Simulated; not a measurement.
# BPt2: the cost of one run

Computed with an electronic-structure code (DFT PBE, scalar-relativistic, plane waves, PAW, unless a step's input says otherwise).

## 1. The structure to begin with

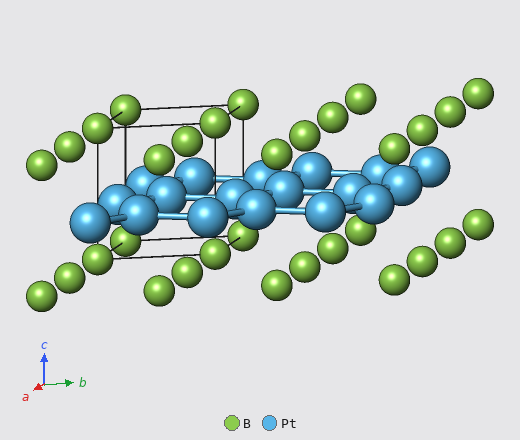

Start, viewed slightly off an axis; boron green, platinum blue. 3×3×1 cells are drawn. Atoms on the faces are drawn again on the opposite ones.

Coordinates:

```cif
data_structure
_symmetry_space_group_name_H-M 'P6/mmm'
_symmetry_Int_Tables_number 191
_cell_length_a 3.4161
_cell_length_b 3.4161
_cell_length_c 3.6885
_cell_angle_alpha 90.000
_cell_angle_beta 90.000
_cell_angle_gamma 120.000
_cell_volume 37.28
loop_
_atom_site_label
_atom_site_type_symbol
_atom_site_symmetry_multiplicity
_atom_site_Wyckoff_symbol
_atom_site_fract_x
_atom_site_fract_y
_atom_site_fract_z
_atom_site_occupancy
B1 B 1 a 0.00000 0.00000 0.00000 1
Pt1 Pt 2 d 0.33333 0.66667 0.50000 1
```

This is candidate A: AlB2 type (P6/mmm, No. 191).

(A quick probe on a coarse mesh, which set the mesh and smearing, is not shown.)

## 3. Coarse relaxation (candidate A)

File input.yaml:

```yaml
crystal:
  lattice:
    - [3.416100638, 0.0, 0.0]
    - [-1.708050319, 2.9584299344, 0.0]
    - [0.0, 0.0, 3.6884807553]
  atoms:
    - { symbol: B, position: [0.0, 0.0, 0.0] }
    - { symbol: Pt, position: [0.3333333333, 0.6666666667, 0.5] }
    - { symbol: Pt, position: [0.6666666667, 0.3333333333, 0.5] }
basis:
  ecutwfc: 420
kpoints:
  mp_grid: { grid: [6, 6, 6] }
hamiltonian:
  xc: pbe
scf:
  occupations: { method: gaussian, width: 0.1 }
  lower_state_search: "off"
output:
  forces: true
  stress: true
  eigenvalues: true
relax:
  adjacent_minimum: "off"
  f_tol: 0.04
  max_steps: 70
  cell: { stress_tol: 0.4 }
```

The run is started by

```
> dft run input.yaml --threads 1 --pin off --max-ram 2560MiB --backend cpu --events-out ev --progress --plain --runs-dir out
```

**Question.** How long does this run take on 1 thread of Arm Neoverse V2, shared host, and how much memory does it need?

About 24 s, with a peak of 0.31 GiB.
